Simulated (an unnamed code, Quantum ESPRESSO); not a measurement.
# Charging Be(0001), 4 layers, one monolayer of N on fcc sites, part 2 of 5

How does the Fermi level of Be(0001), 4 layers, one monolayer of N on fcc sites move as charge is added against a counter-electrode?

Quantum ESPRESSO 7.5; plane-wave DFT, PBE, GBRV ultrasoft pseudopotentials; geometry by the unnamed code with PAW datasets.

So far. Step 2 (Geometry from the unnamed code): The relaxation lowers the energy by 24 meV an atom. Held were the atoms numbered 1 and 2; the forces quoted are those on the free ones.

**3. Ground state: charge -0.0136 e**

ESM with bc3 puts vacuum below and a metal electrode at the cell's upper end, z = c/2, which holds the counter charge and sets the zero of potential. tot_charge counts missing electrons, so a negative value adds electrons. The energies and forces that the log prints for charged cells are not used here.

Level of this step: plane-wave DFT, PBE, GBRV ultrasoft pseudopotentials (Quantum ESPRESSO 7.5).

Contents of q0.in:

```
&control
  prefix = 'q0'
  outdir = './out'
  pseudo_dir = './pseudo'
  calculation = 'scf'
  tprnfor = .true.
/
&system
  ibrav = 0
  nat = 5
  ntyp = 2
  ecutwfc = 40
  ecutrho = 200
  occupations = 'smearing'
  smearing = 'mv'
  degauss = 0.02
  assume_isolated = 'esm'
  esm_bc = 'bc3'
  tot_charge = -0.0136
/
&electrons
  conv_thr = 1e-08
  mixing_beta = 0.4
  electron_maxstep = 120
  mixing_mode = 'local-TF'
/
ATOMIC_SPECIES
  Be  9.0122  be_pbe_v1.4.uspp.F.UPF
  N   14.0070  n_pbe_v1.2.uspp.F.UPF
CELL_PARAMETERS angstrom
  2.29000000001942 0.00000000000000 0.00000000000000
  1.14500000000971 1.98319817468318 0.00000000000000
  0.00000000000000 0.00000000000000 23.38264500000000
ATOMIC_POSITIONS crystal
  Be  0.666666666667 0.666666666667 -0.079058285609
  Be  -0.000000000000 -0.000000000000 -0.002325520709
  Be  0.666666666667 0.666666666667 0.074038089127
  Be  -0.000000000000 -0.000000000000 0.159999755853
  N   0.333333333333 0.333333333333 0.206494681277
K_POINTS automatic
  12 12 1 0 0 0
```

Started as:

```bash
$ OMP_NUM_THREADS=1 mpirun -n 2 pw.x -nk 2 -in q0.in > q0.out
```

Output:

```text
Program PWSCF v.7.5 starts
[citation notice left out]

     Parallel version (MPI & OpenMP), running on       2 processor cores
     Number of MPI processes:                 2
     Threads/MPI process:                     1

     MPI processes distributed on     1 nodes
[...]
Current dimensions of program PWSCF are:
     Max number of different atomic species (ntypx) = 10
     Max number of k-points (npk) =  40000
     Max angular momentum in pseudopotentials (lmaxx) =  4
     Message from routine setup:
     using ibrav=0 with symmetry is DISCOURAGED, use correct ibrav instead

     K-points division:     npool     =       2
     Subspace diagonalization in iterative solution of the eigenvalue problem:
     a serial algorithm will be used

     G-vector sticks info
     --------------------
     sticks:   dense  smooth     PW     G-vecs:    dense   smooth      PW
     Sum         253     199     73                34207    24411    4929

     Using Slab Decomposition

     bravais-lattice index     =            0
     lattice parameter (alat)  =       4.3275  a.u.
     unit-cell volume          =     716.6248 (a.u.)^3
     number of atoms/cell      =            5
     number of atomic types    =            2
     number of electrons       =        21.01
     number of Kohn-Sham states=           15
     kinetic-energy cutoff     =      40.0000  Ry
     charge density cutoff     =     200.0000  Ry
     scf convergence threshold =      1.0E-08
     mixing beta               =       0.4000
     number of iterations used =            8  local-TF  mixing
     Exchange-correlation= SLA  PW   PBE  PBE
                           (   1   4   3   4   0   0   0)

     Effective Screening Medium Method
     =================================
     Boundary Conditions: Vacuum-Slab-Metal
     total charge in unit cell        =  -0.0136
     grid points for fit at edges     =        4

     celldm(1)=   4.327473  celldm(2)=   0.000000  celldm(3)=   0.000000
     celldm(4)=   0.000000  celldm(5)=   0.000000  celldm(6)=   0.000000

     crystal axes: (cart. coord. in units of alat)
               a(1) = (   1.000000   0.000000   0.000000 )
               a(2) = (   0.500000   0.866025   0.000000 )
               a(3) = (   0.000000   0.000000  10.210762 )

     reciprocal axes: (cart. coord. in units 2 pi/alat)
               b(1) = (  1.000000 -0.577350  0.000000 )
               b(2) = (  0.000000  1.154701  0.000000 )
               b(3) = (  0.000000  0.000000  0.097936 )

     PseudoPot. # 1 for Be read from file:
     ./pseudo/be_pbe_v1.4.uspp.F.UPF
     Pseudo is Ultrasoft, Zval =  4.0
     Generated by new atomic code, or converted to UPF format
     Using radial grid of  769 points,  6 beta functions with:
                l(1) =   0
                l(2) =   0
                l(3) =   0
                l(4) =   1
                l(5) =   1
                l(6) =   2
     Q(r) pseudized with 10 coefficients,  rinner =    1.000   1.000   1.000
                                                       1.000   1.000

     PseudoPot. # 2 for N  read from file:
     ./pseudo/n_pbe_v1.2.uspp.F.UPF
     Pseudo is Ultrasoft + core correction, Zval =  5.0
     Generated by new atomic code, or converted to UPF format
     Using radial grid of  729 points,  4 beta functions with:
                l(1) =   0
                l(2) =   0
                l(3) =   1
                l(4) =   1
     Q(r) pseudized with  8 coefficients,  rinner =    0.900   0.900   0.900

     atomic species   valence    mass     pseudopotential
     Be                4.00     9.01220     Be( 1.00)
     N                 5.00    14.00700     N ( 1.00)

      6 Sym. Ops. (no inversion) found

   Cartesian axes

     site n.     atom                  positions (alat units)
         1        Be     tau(   1) = (   1.0000000   0.5773503  -0.8072453  )
         2        Be     tau(   2) = (  -0.0000000  -0.0000000  -0.0237453  )
         3        Be     tau(   3) = (   1.0000000   0.5773503   0.7559853  )
         4        Be     tau(   4) = (   0.0000000   0.0000000   1.6337194  )
         5        N      tau(   5) = (   0.5000000   0.2886751   2.1084680  )

     number of k points=    19  Marzari-Vanderbilt smearing, width (Ry)=  0.0200
                       cart. coord. in units 2pi/alat
        k(    1) = (   0.0000000   0.0000000   0.0000000), wk =   0.0138889
        k(    2) = (   0.0000000   0.0962250   0.0000000), wk =   0.0833333
        k(    3) = (   0.0000000   0.1924501   0.0000000), wk =   0.0833333
        k(    4) = (   0.0000000   0.2886751   0.0000000), wk =   0.0833333
        k(    5) = (   0.0000000   0.3849002   0.0000000), wk =   0.0833333
        k(    6) = (   0.0000000   0.4811252   0.0000000), wk =   0.0833333
        k(    7) = (   0.0000000  -0.5773503   0.0000000), wk =   0.0416667
        k(    8) = (   0.0833333   0.1443376   0.0000000), wk =   0.0833333
        k(    9) = (   0.0833333   0.2405626   0.0000000), wk =   0.1666667
        k(   10) = (   0.0833333   0.3367877   0.0000000), wk =   0.1666667
[...]
k(   19) = (   0.3333333  -0.5773503   0.0000000), wk =   0.0277778

     Dense  grid:    34207 G-vectors     FFT dimensions: (  20,  20, 200)

     Smooth grid:    24411 G-vectors     FFT dimensions: (  18,  18, 180)

     Initial potential from superposition of free atoms

     starting charge      20.9994, renormalised to      21.0136

     negative rho (up, down):  9.957E-05 0.000E+00
     Starting wfcs are   24 randomized atomic wfcs

     Self-consistent Calculation

     iteration #  1     ecut=    40.00 Ry     beta= 0.40
     Davidson diagonalization with overlap
     ethr =  1.00E-02,  avg # of iterations =  5.1

     negative rho (up, down):  8.173E-04 0.000E+00

     total energy              =    -132.72617143 Ry
     estimated scf accuracy    <       5.02308003 Ry

     iteration #  2     ecut=    40.00 Ry     beta= 0.40
[...]
negative rho (up, down):  1.371E-03 0.000E+00

[...]
total energy              =    -132.83379960 Ry
     estimated scf accuracy    <       0.13266653 Ry

     iteration #  3     ecut=    40.00 Ry     beta= 0.40
[...]
c_bands:  1 eigenvalues not converged
[...]
total energy              =    -132.90619298 Ry
     estimated scf accuracy    <       0.01311474 Ry

     iteration #  8     ecut=    40.00 Ry     beta= 0.40
[...]
negative rho (up, down):  5.963E-06 0.000E+00

[...]
total energy              =    -132.90748116 Ry
     estimated scf accuracy    <       0.00916282 Ry

     iteration #  9     ecut=    40.00 Ry     beta= 0.40
[...]
negative rho (up, down):  3.589E-04 0.000E+00

[...]
total energy              =    -132.90846613 Ry
     estimated scf accuracy    <       0.00396551 Ry

     iteration # 10     ecut=    40.00 Ry     beta= 0.40
[...]
c_bands:  2 eigenvalues not converged
     c_bands:  2 eigenvalues not converged
     c_bands:  2 eigenvalues not converged
     c_bands:  2 eigenvalues not converged
     c_bands:  1 eigenvalues not converged
     c_bands:  2 eigenvalues not converged
     c_bands:  1 eigenvalues not converged
[...]
negative rho (up, down):  9.507E-04 0.000E+00

[...]
total energy              =    -132.90961772 Ry
     estimated scf accuracy    <       0.00375198 Ry

     iteration # 11     ecut=    40.00 Ry     beta= 0.40
[...]
c_bands:  1 eigenvalues not converged
     c_bands:  1 eigenvalues not converged
     c_bands:  2 eigenvalues not converged
[...]
negative rho (up, down):  1.849E-03 0.000E+00

[...]
total energy              =    -132.90957993 Ry
     estimated scf accuracy    <       0.00248428 Ry

     iteration # 12     ecut=    40.00 Ry     beta= 0.40
[...]
c_bands:  2 eigenvalues not converged
     c_bands:  2 eigenvalues not converged
[...]
negative rho (up, down):  1.120E-03 0.000E+00

[...]
total energy              =    -132.90955719 Ry
     estimated scf accuracy    <       0.00103235 Ry

     iteration # 13     ecut=    40.00 Ry     beta= 0.40
[...]
c_bands:  1 eigenvalues not converged
     c_bands:  2 eigenvalues not converged
     c_bands:  2 eigenvalues not converged
     c_bands:  2 eigenvalues not converged
[...]
negative rho (up, down):  1.814E-04 0.000E+00

[...]
total energy              =    -132.90940978 Ry
     estimated scf accuracy    <       0.00216582 Ry

     iteration # 14     ecut=    40.00 Ry     beta= 0.40
[...]
c_bands:  1 eigenvalues not converged
     c_bands:  1 eigenvalues not converged
[...]
negative rho (up, down):  3.230E-04 0.000E+00

[...]
total energy              =    -132.90788628 Ry
     estimated scf accuracy    <       0.00077408 Ry

[...]
iteration # 20     ecut=    40.00 Ry     beta= 0.40
[...]
negative rho (up, down):  1.772E-04 0.000E+00

[...]
total energy              =    -132.90854317 Ry
     estimated scf accuracy    <       0.00001036 Ry

     iteration # 21     ecut=    40.00 Ry     beta= 0.40
[...]
negative rho (up, down):  2.073E-04 0.000E+00

[...]
total energy              =    -132.90851227 Ry
     estimated scf accuracy    <       0.00000236 Ry

     iteration # 22     ecut=    40.00 Ry     beta= 0.40
[...]
c_bands:  1 eigenvalues not converged
[...]
negative rho (up, down):  1.797E-04 0.000E+00

[...]
total energy              =    -132.90850351 Ry
     estimated scf accuracy    <       0.00000073 Ry

     iteration # 23     ecut=    40.00 Ry     beta= 0.40
[...]
c_bands:  1 eigenvalues not converged
[...]
negative rho (up, down):  1.506E-04 0.000E+00

[...]
total energy              =    -132.90852086 Ry
     estimated scf accuracy    <       0.00000019 Ry

     iteration # 24     ecut=    40.00 Ry     beta= 0.40
[...]
negative rho (up, down):  1.497E-04 0.000E+00

[...]
total energy              =    -132.90852502 Ry
     estimated scf accuracy    <       0.00000005 Ry

     iteration # 25     ecut=    40.00 Ry     beta= 0.40
[...]
negative rho (up, down):  1.469E-04 0.000E+00

[...]
total energy              =    -132.90852546 Ry
     estimated scf accuracy    <       0.00000004 Ry

     iteration # 26     ecut=    40.00 Ry     beta= 0.40
[...]
negative rho (up, down):  1.445E-04 0.000E+00

[...]
total energy              =    -132.90852598 Ry
     estimated scf accuracy    <       0.00000001 Ry

     iteration # 27     ecut=    40.00 Ry     beta= 0.40
[...]
c_bands:  1 eigenvalues not converged
[...]
negative rho (up, down):  1.447E-04 0.000E+00

[...]
End of self-consistent calculation

          k = 0.0000 0.0000 0.0000 (  3131 PWs)   bands (ev):

  -104.3217-104.0016-103.9679-103.9383 -22.3282 -14.7559 -13.2355 -11.2429
    -8.3252  -7.0937  -1.7694  -1.7694  -1.3166   0.0682   0.5194

          k = 0.0000 0.0962 0.0000 (  3133 PWs)   bands (ev):

  -104.3209-104.0008-103.9670-103.9376 -22.1469 -14.5574 -13.0329 -11.0420
    -8.1641  -6.8667  -2.4290  -1.9649  -1.1825   0.3136   0.7760

          k = 0.0000 0.1925 0.0000 (  3107 PWs)   bands (ev):

  -104.3186-103.9985-103.9646-103.9354 -21.6105 -13.9624 -12.4289 -10.4509
    -7.6993  -6.1939  -4.1384  -2.4663  -0.8212   1.0434   1.5429

          k = 0.0000 0.2887 0.0000 (  3068 PWs)   bands (ev):

  -104.3156-103.9953-103.9613-103.9325 -20.7470 -12.9743 -11.4404  -9.5248
    -7.0725  -6.2878  -5.0836  -3.0873  -0.4745   2.1541   2.7673

          k = 0.0000 0.3849 0.0000 (  3052 PWs)   bands (ev):

  -104.3126-103.9923-103.9581-103.9297 -19.6311 -11.6108 -10.1737  -9.0229
    -8.0021  -6.0657  -3.7779  -3.6498  -1.0526   1.0950   2.6534

          k = 0.0000 0.4811 0.0000 (  3036 PWs)   bands (ev):

  -104.3104-103.9900-103.9557-103.9276 -18.4789 -10.9992  -9.8951  -8.4525
    -7.0481  -5.8463  -4.0314  -3.4404  -1.4730  -0.7819   1.0415

[...]
the Fermi energy is    -4.7843 ev

!    total energy              =    -132.90852680 Ry
     estimated scf accuracy    <          4.7E-09 Ry
     smearing contrib. (-TS)   =       0.00032194 Ry
     internal energy E=F+TS    =    -132.90884873 Ry

     The total energy is F=E-TS. E is the sum of the following terms:
     one-electron contribution =  -10945.75588164 Ry
     hartree contribution      =    5453.74671950 Ry
     xc contribution           =     -25.49891956 Ry
     ewald contribution        =    5384.59923296 Ry

     convergence has been achieved in  27 iterations

     negative rho (up, down):  1.447E-04 0.000E+00

     Forces acting on atoms (cartesian axes, Ry/au):

     atom    1 type  1   force =     0.00000000    0.00000000   -0.00198479
     atom    2 type  1   force =     0.00000000    0.00000000    0.00203047
     atom    3 type  1   force =     0.00000000    0.00000000   -0.00031136
     atom    4 type  1   force =    -0.00000000   -0.00000000   -0.00194877
     atom    5 type  2   force =     0.00000000    0.00000000    0.00209603

     Total force =     0.004044     Total SCF correction =     0.000149

[...]
=------------------------------------------------------------------------------=
   JOB DONE.
=------------------------------------------------------------------------------=
[...]
```

This step gave:

| Item | Value |
| --- | --- |
| Fermi energy | -4.784 eV |
| vacuum line at the lower end of the cell, over the Fermi level | 5.250 eV |
| slope of the potential above | -0.5427 eV/Å |
| vacuum line at the upper end of the cell, over the Fermi level | 4.784 eV |

The potential energy, planar mean oscillates, so the rows of the table below give means over windows of 1.87 Å about each position, cut where the curve ends. Its maxima inside the range that stand out by 2 % of the span (Å: eV): -0.9: -1.09, 0.8: -1.32, 2.7: -0.420, 4.2: -7.41, 6.4: 7.49. Its minima: -1.9: -7.13, 0.0: -7.40, 1.8: -7.73, 3.5: -7.95, 4.8: -17.0.

Electrostatic potential energy of an electron; zero at the Fermi level. The potential energy, planar mean by z; means over each step:

| z (Å) | potential energy, planar mean (eV) |
| --- | --- |
| -10.75 | 5.25 |
| -8.88 | 5.25 |
| -7.01 | 5.25 |
| -5.14 | 5.23 |
| -3.27 | 3.05 |
| -1.40 | -4.64 |
| 0.47 | -4.98 |
| 2.34 | -4.39 |
| 4.21 | -9.92 |
| 6.08 | 5.49 |
| 7.95 | 6.81 |
| 9.82 | 5.80 |

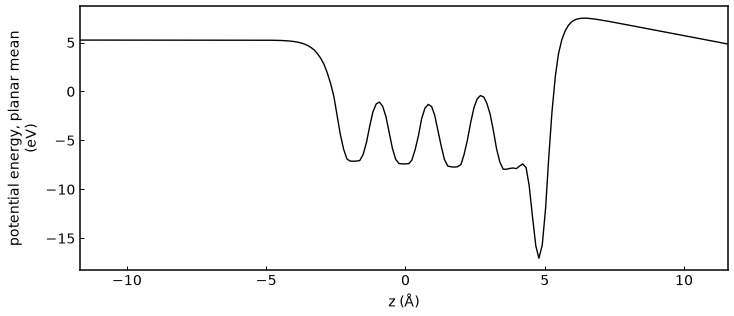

Potential energy, planar mean, plotted against z.

The run needed 27 iterations to bring the estimated error under 1e-08 Ry.

Inside the slab this potential holds the local part of the pseudopotentials, which can be repulsive at the nuclei; only its value in the vacuum has a meaning of its own.

Gauss's law asks for a slope of 180.95 q/A = -0.542 eV/Å in the gap; the run gives -0.543.

**4. SCF with pw.x: charge -0.0068 e**

The charge is stepped; where the run before has converged, its density is the start.

q1.in, as its differences from the input of step 3:

```diff
@@ -1,3 +1,3 @@
 &control
-  prefix = 'q0'
+  prefix = 'q1'
   outdir = './out'
@@ -18,3 +18,3 @@
   esm_bc = 'bc3'
-  tot_charge = -0.0136
+  tot_charge = -0.0068
 /
@@ -25,2 +25,3 @@
   mixing_mode = 'local-TF'
+  startingpot = 'file'
 /
```

Started as:

```bash
$ cp -r out/q0.save out/q1.save
$ OMP_NUM_THREADS=1 mpirun -n 2 pw.x -nk 2 -in q1.in > q1.out
```

Output:

```text
[banner, memory and clock lines left out]
Program PWSCF v.7.5 starts
[...]
Message from routine setup:
[...]
number of electrons       =        21.01
     number of Kohn-Sham states=           15
     kinetic-energy cutoff     =      40.0000  Ry
     charge density cutoff     =     200.0000  Ry
[...]
number of k points=    19  Marzari-Vanderbilt smearing, width (Ry)=  0.0200
[...]
Dense  grid:    34207 G-vectors     FFT dimensions: (  20,  20, 200)
[...]
The initial density is read from file :
[...]
negative rho (up, down):  1.447E-04 0.000E+00
     Starting wfcs are   24 randomized atomic wfcs
[...]
negative rho (up, down):  2.418E-04 0.000E+00
[...]
estimated scf accuracy    <       0.14047872 Ry
[...]
negative rho (up, down):  6.316E-04 0.000E+00
[...]
estimated scf accuracy    <       0.04940364 Ry
[...]
negative rho (up, down):  5.445E-04 0.000E+00
[...]
estimated scf accuracy    <       0.00622748 Ry
[...]
negative rho (up, down):  6.790E-04 0.000E+00
[...]
estimated scf accuracy    <       0.00454646 Ry
[...]
negative rho (up, down):  4.304E-04 0.000E+00
[...]
estimated scf accuracy    <       0.00048116 Ry
[...]
negative rho (up, down):  1.506E-04 0.000E+00
[...]
estimated scf accuracy    <       0.00018277 Ry
[...]
negative rho (up, down):  4.617E-05 0.000E+00
[...]
estimated scf accuracy    <       0.00094319 Ry
[...]
negative rho (up, down):  1.164E-05 0.000E+00
[...]
estimated scf accuracy    <       0.00002484 Ry
[...]
negative rho (up, down):  1.011E-05 0.000E+00
[...]
estimated scf accuracy    <       0.00016752 Ry
[...]
negative rho (up, down):  4.758E-05 0.000E+00
[...]
estimated scf accuracy    <       0.00017437 Ry
[...]
negative rho (up, down):  5.016E-05 0.000E+00
[...]
estimated scf accuracy    <       0.00000734 Ry
[...]
negative rho (up, down):  2.158E-05 0.000E+00
[...]
estimated scf accuracy    <       0.00001866 Ry
[...]
negative rho (up, down):  4.682E-05 0.000E+00
[...]
estimated scf accuracy    <       0.00000219 Ry
[...]
negative rho (up, down):  4.138E-05 0.000E+00
[...]
estimated scf accuracy    <       0.00000398 Ry
[...]
negative rho (up, down):  9.202E-05 0.000E+00
[...]
estimated scf accuracy    <       0.00000094 Ry
[...]
negative rho (up, down):  8.769E-05 0.000E+00
[...]
estimated scf accuracy    <       0.00000050 Ry
[...]
negative rho (up, down):  1.293E-04 0.000E+00
[...]
estimated scf accuracy    <       0.00000015 Ry
[...]
negative rho (up, down):  1.362E-04 0.000E+00
[...]
estimated scf accuracy    <       0.00000005 Ry
[...]
negative rho (up, down):  1.467E-04 0.000E+00
[...]
the Fermi energy is    -6.4374 ev
!    total energy              =    -132.90572306 Ry
     estimated scf accuracy    <          8.5E-09 Ry
     smearing contrib. (-TS)   =       0.00034127 Ry
     internal energy E=F+TS    =    -132.90606434 Ry
[...]
one-electron contribution =  -10943.22389699 Ry
     hartree contribution      =    5451.21212695 Ry
     xc contribution           =     -25.49352726 Ry
     ewald contribution        =    5384.59923296 Ry
     convergence has been achieved in  19 iterations
     negative rho (up, down):  1.467E-04 0.000E+00
[...]
Total force =     0.004659     Total SCF correction =     0.000231
[...]
```

Numbers from this step:

* Fermi energy: -6.437 eV
* vacuum line at the lower end of the cell, over the Fermi level: 5.261 eV
* slope of the potential above: -0.2714 eV/Å
* vacuum line at the upper end of the cell, over the Fermi level: 6.437 eV

The electrode's potential over the Fermi level goes from 4.784 to 6.437 eV, the far face's from 5.250 to 5.261 eV.

[end of part 2 of 5]

[Logs are printed without paths, hosts, clocks, repeated set-up lines and the standing remarks that a program may print on its own settings, such as how far it seeks lower states.]

[Hosts, paths, dates, database ids (printed as entryN), source tags and the programs' standing remarks are cut or masked in the printed files.]

[Maps of the electrostatic potential energy from the unnamed code leave out the sawtooth potential of an applied field or a dipole correction, so their vacuum need not be flat; planar profiles and work functions include it.]
